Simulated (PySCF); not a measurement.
C₃H₈NSi₂ (SMILES [H]/N=[C]/C1[SiH2]C[SiH2]1) (doublet)

```xyz
14

N    -2.3810   -0.1720    0.9469
C    -1.9529   -0.3176   -0.2144
C    -0.6256   -0.5196   -0.6903
Si    0.7207   -1.1534    0.5962
C     1.6116    0.5277    0.3442
Si    0.3215    1.1611   -0.9163
H    -3.3667    0.0126    1.0957
H    -0.6423   -1.0915   -1.6182
H     0.1652   -1.3828    1.9229
H     1.4779   -2.3082    0.1062
H     1.6756    1.1298    1.2467
H     2.6223    0.4474   -0.0474
H     0.8189    1.3296   -2.2844
H    -0.4460    2.3363   -0.5099
```

Geometry: GFN2-xTB.

All numbers below come from UKS B3LYP, pcH-1 on C H N Si, non-relativistic, mean-field spin-orbit, GIAO in PySCF.

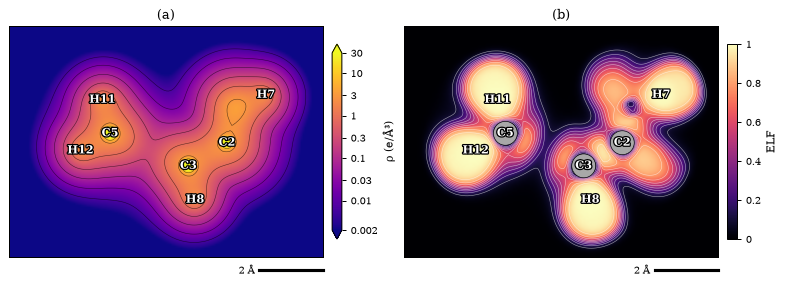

Figure 1. (a) electron density; (b) ELF on the plane of atoms H11, C5 and H12. Grey discs cover the atomic cores in the ELF map.

### Read the bonding off the picture.

The section cuts through C and H sites.
C–C (1.42 Å): the density is about 1.9 e/Å³ at the midpoint; the ELF peaks at about 0.95 between the atoms, as expected for localised, covalent bonding.
C–H (1.09 Å): the density is about 1.9 e/Å³ at the midpoint; the ELF climbs to about 1 towards the hydrogen, as it does in any bond to H (a covalent bond by its length).
The ELF also peaks beside C2 and N1, away from the bonds: non-bonding electrons, paired or unpaired.

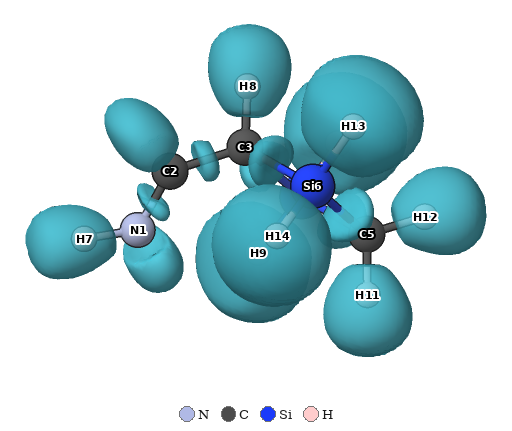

Figure 2. Isosurface of the electron localisation function at 0.85 (cyan), seen from one side. Only the valence region is drawn (cores and ρ < 0.01 e/Å³ removed).

### Describe the localisation domains.

The surface consists of one region between bonded C–C atoms (shared pairs), one region between bonded C–N atoms (shared pairs), four regions between bonded C–Si atoms (shared pairs), eight regions around hydrogen nuclei, one lobe on C, pointing away from the bonds (non-bonding electrons) and one lobe on N, pointing away from the bonds (non-bonding electrons). Profiles from the grid: C–N (1.25 Å): the ELF peaks at about 0.90 between the atoms (a short, multiple covalent bond).

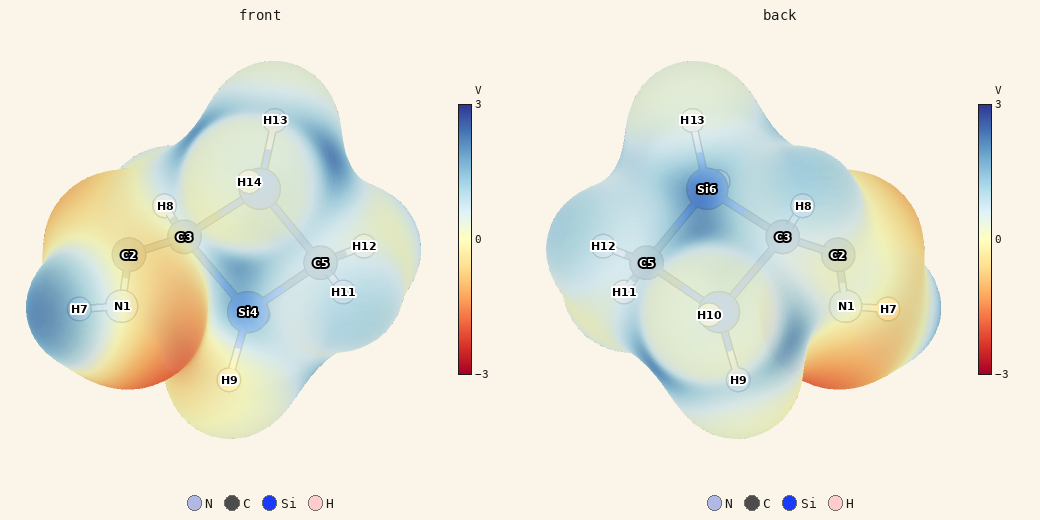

Figure 3. The molecular electrostatic potential painted on the density surface at 0.004 e/bohr³, seen from the front and from behind; red is negative and blue positive.

### Describe the electrostatic potential map.

The most negative region (about −1.7 V) lies over N1, the most positive (about +2.1 V) over Si6 and H7. N1 is a likely acceptor of a hydrogen bond.

Run time: the PySCF run behind this (14 atoms in its input) took 66 s of wall time on one thread of Arm Neoverse V1, with a peak memory of 0.89 GiB. The host was shared, so the time is rough.
